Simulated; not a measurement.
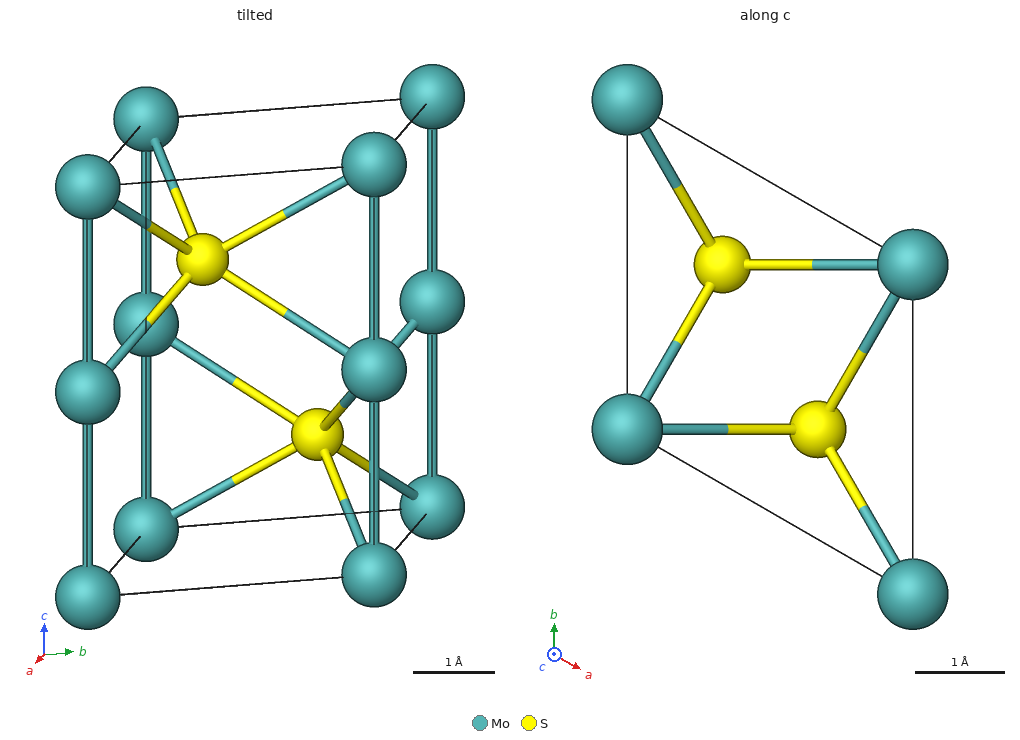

Crystal structure, ball-and-stick style, seen slightly off an axis and along the c axis. The wireframe shows the conventional unit cell.

MoS, nickel arsenide (NiAs) type, space group P6_3/mmc (No. 194), a = 3.742 Å, b = 3.742 Å, c = 5.211 Å, α = 90.00°, β = 90.00°, γ = 120.00°. The structure comes from a structure type filled with these elements by a generator (whether the compound takes this form wasn't checked). Earlier steps of the study, as a rule a relaxation of our own, may have changed the cell and positions, so they can lie some per cent off the listed ones. The program was used for an electronic-structure calculation on it.

This one geometry was computed with an electronic-structure code (DFT, plane waves, PAW) at four levels of theory: PBE with spin-orbit coupling, LDA, r2SCAN and PBEsol.

Which level gives the highest pressure at this volume, and what does that say about its equilibrium volume?

Highest: r2SCAN (1.3 GPa), which points to the largest equilibrium volume. Lowest, with the smallest volume: LDA (-9.7 GPa). Levels within 0.5 GPa of each other can't be told apart.

How does the band gap change with the level of theory?

All levels give a metal.

Collect the results in a table.

| level | cutoff (eV) | k-mesh of the run's cell | gap (eV) | pressure (GPa) | absolute moment (μB/atom) |
| --- | --- | --- | --- | --- | --- |
| PBE with spin-orbit coupling | 420 | 10×10×6 | metal | 0.0 | 0.00 |
| LDA | 420 | 10×10×6 | metal | -9.7 | 0.00 |
| r2SCAN | 500 | 10×10×6 | metal | 1.3 | 0.50 |
| PBEsol | 420 | 10×10×6 | metal | -6.5 | 0.00 |

Gaps are taken on the k-mesh, the band path or extra points of each run.

Wall times with 4 atoms in the input: LDA single point, 5.8 s; PBEsol single point, 6.1 s; PBE single point with spin-orbit coupling, 94 s; r2SCAN single point, 2.8 min. They ran on 2 threads of Arm Neoverse V1. Launch command: `dft run input.yaml --threads 2 --pin off --max-ram 2662MiB --backend cpu --events-out ev --progress --plain --runs-dir out`. The times give a sense of scale, and aren't a controlled comparison. The hosts were shared, so the times are rough. The program was a development build.
